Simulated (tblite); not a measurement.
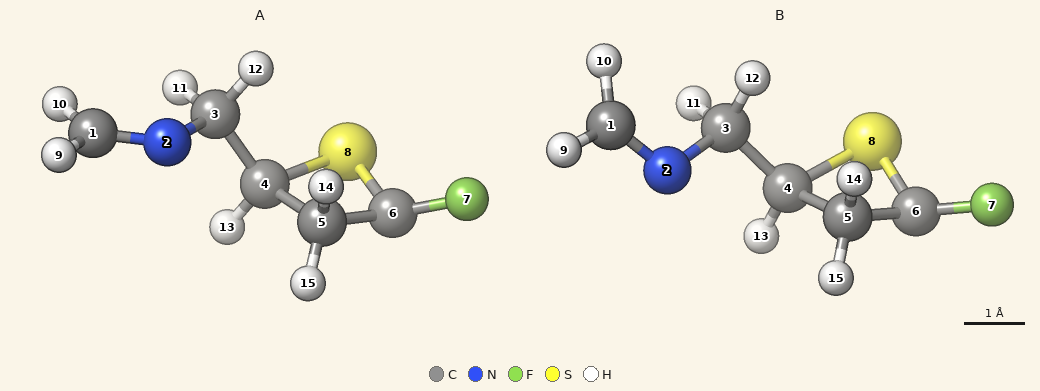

Two geometries of C$_{5}$H$_{7}$FNS (multiplicity 2), drawn at one scale. One is the start of a relaxation, the other its converged end. A ball-and-stick model, seen from a free direction.

These are results of GFN2-xTB geometry optimisation, gas phase (tblite), not measurements. 

Q: Which geometry has the lower energy?

A: Structure A is the relaxed one. The atom that moves furthest after the best rigid fit is H10 (1.02 Å). By element the largest moves are H 1.02 Å, N 0.67 Å, C 0.30 Å, S 0.26 Å, F 0.14 Å. Some distances before and after: N2–C3 1.485 → 1.433 Å, C6–S8 1.714 → 1.753 Å, C1–N2 1.275 → 1.250 Å, C1–H9 1.104 → 1.080 Å. Bond angles that change, for instance: C1–N2–C3 112.9° → 120.5°, C5–C4–S8 87.7° → 92.6°, C4–C5–H14 116.7° → 111.9°. Groups turn about N2–C3 by about 55°. The energy falls by 0.340 eV in 99 geometry steps. Cost: 1.7 s on 1 thread of Intel(R) Xeon(R) Processor @ 2.70GHz (shared host).
